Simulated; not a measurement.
BiPbCl$_{5}$

```
Bi Pb Cl
1.0
    -0.02383    5.68914    0.01177
    -4.36660   -0.01847   -0.00213
    -0.00242   -0.37785    9.09458
Bi Pb Cl
1 1 5
Direct
  0.79193 0.50000 0.48692
  0.81037 0.00007 0.93096
  0.37266 0.49996 0.38398
  0.56532 0.50031 0.74480
  0.84135 0.99995 0.29487
  0.02003 0.00010 0.65792
  0.09835 0.50000 0.00055
```

Space group Pm; a structure generated by program, which may or may not match a known phase; changed on purpose from its base cell (volume × 0.94, shape and atoms relaxed).

The calculation used DFT PBE, scalar-relativistic, plane waves, PAW.

Core electrons are frozen (PAW), and the valence fields are smoothed inside the atomic spheres.

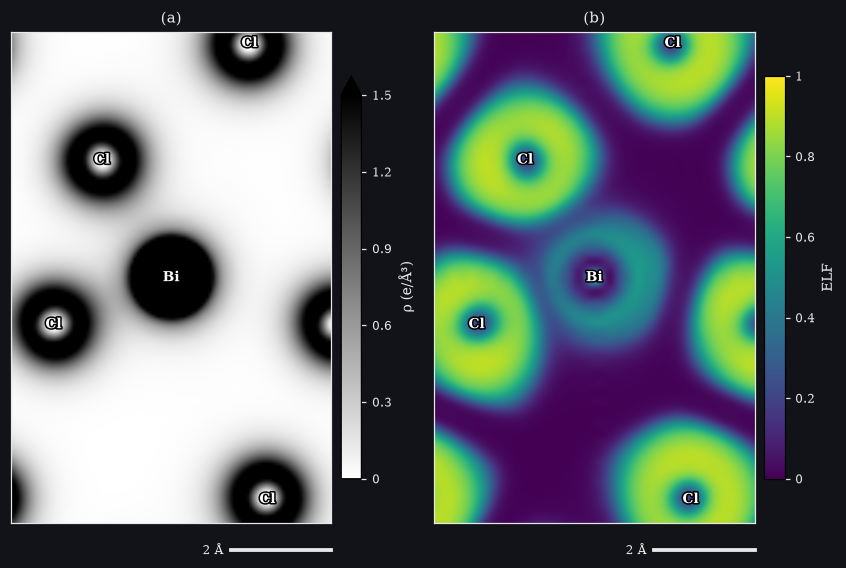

Figure 1. (a) valence electron density; (b) ELF on the (010) plane of the conventional cell.

> Read the bonding off the picture.

Atoms in the plane: Bi and Cl. Bi–Cl (2.53 Å): ρ is about 0.49 e/Å³ halfway; the ELF peaks at about 0.80 in the valence shell of Cl, 0.8 Å from its nucleus, and is about 0.40 at the midpoint. Bi–Cl (2.72 Å): ρ at the midpoint is about 0.33 e/Å³; the ELF peaks at about 0.85 in the valence shell of Cl, 0.8 Å from its nucleus, and drops to about 0.25 between the two atoms. Between the atoms the lowest density in this plane is 0.002 e/Å³. The ELF also peaks beside Cl, away from the bonds: lone-pair regions. The features right at Bi lie inside the PAW spheres, where the map follows smoothed inner orbitals and isn't to be read closely.

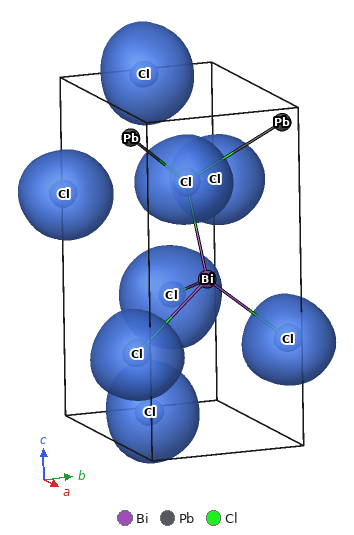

Figure 2. Isosurface of the ELF at 0.65 (blue), seen slightly off an axis. Core shells and regions of very low density are left out. Sticks mark near contacts.

> Describe the localisation domains.

The ELF exceeds this value in five regions wrapped around Cl (the valence shell of each), counted in one cell of 7 atoms. Regions shared between cells count once.


 Pb–Cl (2.79 Å): the ELF peaks at about 0.85 in the valence shell of Cl, 0.8 Å from its nucleus, and drops to about 0.20 between the two atoms.

> Does the calculation give a band gap?

It is gapped, with a Kohn–Sham gap of 3.2 eV on the k-point mesh (the band edges may lie off the mesh, which would make the gap smaller).

The PBE fixed-volume relaxation behind this (7 atoms in its input) took 1.7 min on 4 threads of Arm Neoverse V2, with a peak memory of 0.8 GiB. Command: `dft run input.yaml --threads 4 --pin off --max-ram 8192MiB --backend cpu --events-out ev --progress --plain --runs-dir out`. The host was shared, so the time is rough. The program was a development build.
